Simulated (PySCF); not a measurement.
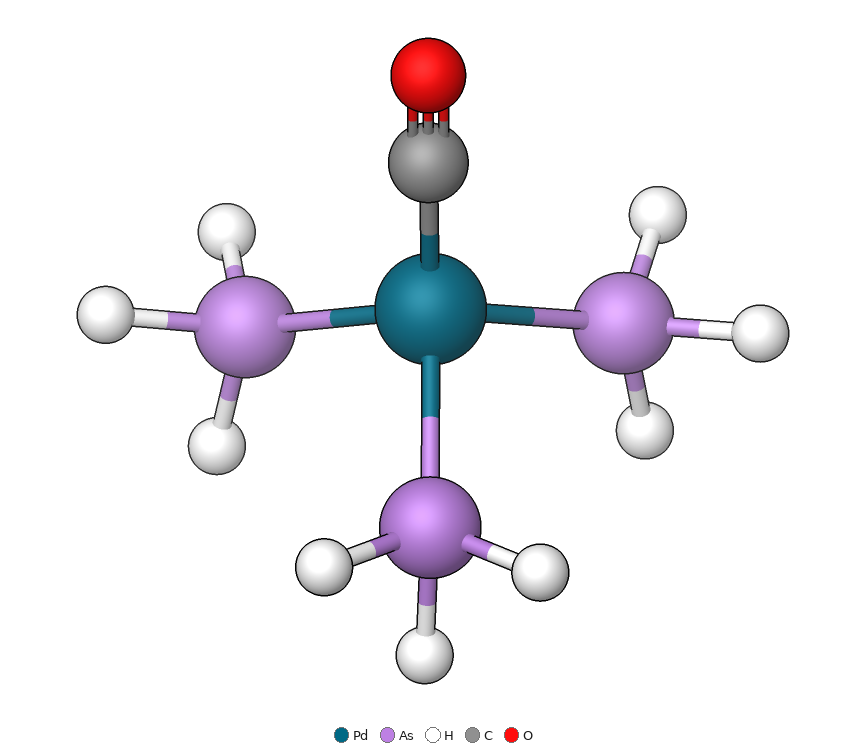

The species is neutral and a spin singlet. The computed structure is the end point of a PBE0-D3(BJ)/def2-SVP optimisation. No frequency run is at hand to confirm it as a minimum. Level of theory: CAM-B3LYP/def2-SVPD, gas phase, core potentials on Pd (PySCF 2.14.0). Excitations: vertical, linear response.

### Give the dipole moment at this level.

2.93 D.

### Estimate the brightest of the 10 lowest singlets.

4.99 eV.

### What is the mean static polarisability?

157.9 bohr³.

### Estimate the lowest vertical singlet excitation.

4.44 eV.

The TDDFT CAM-B3LYP/def2-SVPD run behind this (15 atoms in its input) took 10 min (wall time) on one thread of Arm Neoverse V1, with a peak memory of 1.7 GiB. The host was shared with other jobs, which can slow a run.
